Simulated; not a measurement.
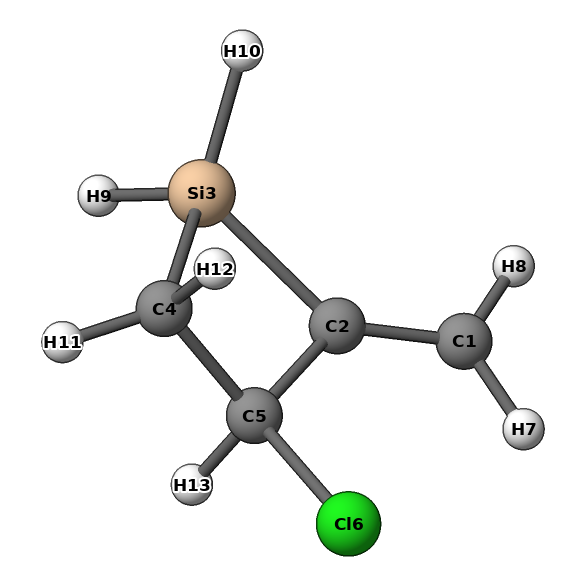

The questions are on Mulliken charges. The geometry was computed by an optimisation with PBE0-D4/def2-TZVP. No frequency run is at hand to confirm it as a minimum. Level of theory: RKS ωB97M-V/def2-TZVPP.

Give the Mulliken charges atom by atom.

```json
{"atom": "C1", "value (e)": "−0.20"}
{"atom": "C2", "value (e)": "−0.17"}
{"atom": "Si3", "value (e)": "0.27"}
{"atom": "C4", "value (e)": "−0.33"}
{"atom": "C5", "value (e)": "0.01"}
{"atom": "Cl6", "value (e)": "−0.13"}
{"atom": "H7", "value (e)": "0.11"}
{"atom": "H8", "value (e)": "0.11"}
{"atom": "H9", "value (e)": "−0.03"}
{"atom": "H10", "value (e)": "−0.02"}
{"atom": "H11", "value (e)": "0.12"}
{"atom": "H12", "value (e)": "0.13"}
{"atom": "H13", "value (e)": "0.13"}
```

Mulliken values depend strongly on the basis set and can even reverse the polarity of a bond.

Run time: the wB97M-V/def2-TZVPP single point behind this (13 atoms in its input) took 7 s on one NVIDIA H100 GPU, with 2 threads of AMD EPYC 7R13. The host and GPU were shared, so the time is rough. The program was a development build.
